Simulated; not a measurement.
# Single-point calculation of Al

The run: single-point calculation of Al (Im-3m, 1 atom in the cell). Method and program: DFT, PBEsol, all-electron LAPW, no spin polarisation.

The run did not end well.

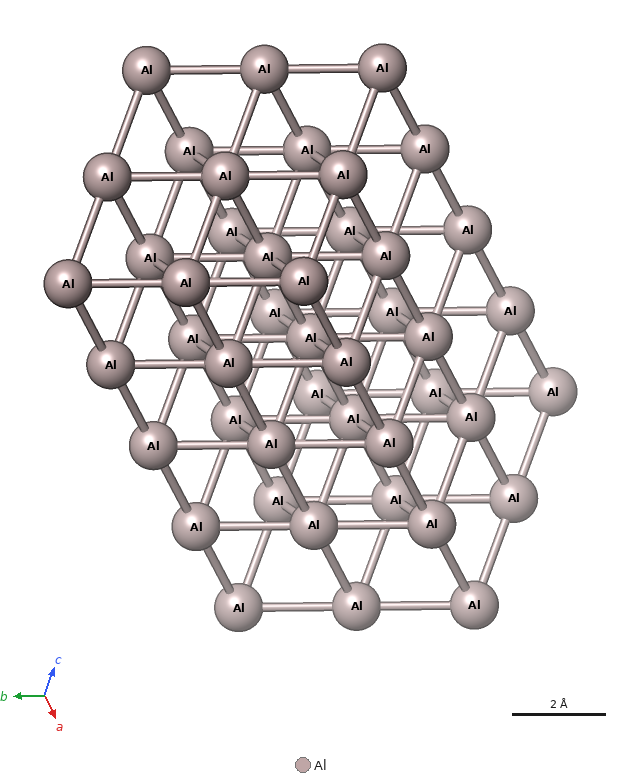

The structure as given in the input (ball-and-stick view of the cell of the calculation, repeated 4 × 2 × 2, seen at an oblique angle). An atom can appear more than once, as a periodic image. Near neighbours in the periodic cell (some may lie outside the picture): Al has 8 Al at 2.56 Å.

**The input**
```yaml
crystal:
  lattice:
    - [-1.4775718568, 1.4775718568, 1.4775718568]
    - [1.4775718568, -1.4775718568, 1.4775718568]
    - [1.4775718568, 1.4775718568, -1.4775718568]
  atoms:
    - { symbol: Al, position: [0.0, 0.0, 0.0] }
kpoints:
  mp_grid: { grid: [17, 17, 17] }
scf:
  occupations: { method: fermi_dirac, width: 0.05 }
  max_iter: 3
hamiltonian:
  xc: pbesol
  pseudopotentials: { kind: all_electron, lapw: { basis_error: 0.001 } }
output:
  forces: true
  stress: true
  eigenvalues: true
  populations: true
```

Launch command:
```bash
dft run input.yaml --threads 1 --pin off --max-ram 2048MiB --backend cpu --events-out ev --progress --plain --runs-dir out
```

**What the program printed**
```
Al: projections on atomic orbitals take those of the free atom 1s2 2s2 2p6 3s2 3p1, of charge +0.00 (hamiltonian.pseudopotentials.projection_atoms)
LAPW: plane waves up to 6.982 Å⁻¹, error target 1.0e-3 eV per atom; small_component_spin mean_spin; Al in spheres of 1.280 Å, 11 of its electrons in bands, Dirac shells [] (how accurate: hamiltonian.pseudopotentials.lapw.basis_error, Limitations)
Engine: dft, x86_64-unknown-linux-gnu
Pseudopotentials: kind: all_electron
Pseudopotential: Al, LAPW, valence charge 11, lapw/all_electron/scalar/gaussian/Al, Koelling and Harmon's equation, gaussian nucleus
Functional definition: PBEsol
  exchange = pbesol_x
  correlation = pbesol_c
Crystal: 1 atoms, lattice volume = 12.903 Å³
Basis set: ecut = 185.7044075578829 eV, 79 PW (Γ), exchange–correlation at level 2
Bands: 10, of which v1, the nominal top of the filled ones, is band 6 counted from 1 (5 counted from 0)
Symmetry: 48 space group operations
Space group: Im-3m (ITA 229), of the structure as read, at distance tolerance 2.3e-5 Å
k-points: 165 of 4913
Non-local potential: Al, projectors of the file, none
Initial density: superposition of atomic densities (chi_scale 0.1, normalization cell)
Initial wavefunctions: plane waves of lowest kinetic energy (no species holds an atomic orbital)
Functional: x = pbesol(κ = 0.804, μ = 0.12345679012345678), c = pbesol(β = 0.046)
iter 1 solved again at ethr=1.57e-4 eV; its pass at ethr=1.00e-1 eV (dr2=1.73e-2 eV) is discarded
SCF iter   1: F=—  HF=-6594.230511 eV  |F-HF|=—  |Δ(HF+E_count)|=         —  Δρ=1.51e-2  dr2=1.74e-2  ethr=1.57e-4  ⟨swp⟩=3.3  Hψ=12682  notcnv=0
preconditioner: auto → none  [metal: Δε(μ)=0.032 eV  Ē_g=15.586 eV  σ=0.050 eV  W_gap=0.15  n_scr=0 (ndim 8)  ℏωp=17.9 eV  f_vac=0.000  D(μ)=0.46/eV (n_scr^D=0)]
SCF iter   2: F=—  HF=-6594.202062 eV  |F-HF|=—  |Δ(HF+E_count)|=   2.84e-2  Δρ=6.75e-3  dr2=3.39e-3  ethr=1.57e-4  ⟨swp⟩=2.0  Hψ=4511  notcnv=0
iter 3 solved again at ethr=3.67e-8 eV; its pass at ethr=3.08e-5 eV (dr2=4.03e-6 eV) is discarded
SCF iter   3: F=—  HF=-6594.195852 eV  |F-HF|=—  |Δ(HF+E_count)|=   6.21e-3  Δρ=2.83e-4  dr2=4.08e-6  ethr=3.67e-8  ⟨swp⟩=2.9  Hψ=8035  notcnv=0
Error: did not converge after 3 iterations: onsite_residual = 5.57e-5 (threshold 1.00e-7), under the density mixer `msr1`, which `scf.mixing.algorithm: auto` chose by the deck's other keys (type `scf.mixing.algorithm: msr1` to keep it); raise `scf.max_iter`, which need not help a stalled SCF, or adjust the mixing (`scf.mixing`) or, under a smearing, its width (`scf.occupations.width`, in either direction: another width is another result); this SCF holds its density and magnetisation to the symmetry operations that it keeps, and cannot end on a state that breaks one of them: if the state sought breaks one, re-run with `crystal.symmetry.detect: false`, without `crystal.symmetry.time_reversal: true`, on a non-collinear deck whose state breaks time reversal, with `crystal.symmetry.time_reversal: false` beside it (there exact exchange or a DFT+U term alone can polarise the run; a magnetic state wants starting moments), where the deck allows it (that run may end on another state, and need not converge either) — the other mixer that `auto` picks from is left to try (`scf.mixing.algorithm: broyden`); it can need more iterations, either can converge an SCF that the other leaves open, and the two can end on different states; the input reference at `scf.mixing.algorithm` says more, and from which start to try it
```

**What the run reported**

| quantity | value |
| --- | --- |
| outcome | not converged |
| space group (tolerance 0.01 Å) | Im-3m (229) |
| hardware | 1 thread of AMD EPYC (Zen 3), 32 GiB of memory available, shared host |
| wall time | 2.1 s |
| peak memory | 0.26 GiB |

**What went wrong**

The input was spoiled on purpose: too few SCF iterations. The cap is below what the field needs. The run did not converge: “did not converge after 3 iterations: onsite_residual = 5.57e-5 (threshold 1.00e-7), under the density mixer `msr1`, which `scf.mixing.algorithm: auto` chose by the deck's other keys (type `scf.mixing.algorithm: msr1` to keep it) …” Its last values are not results.
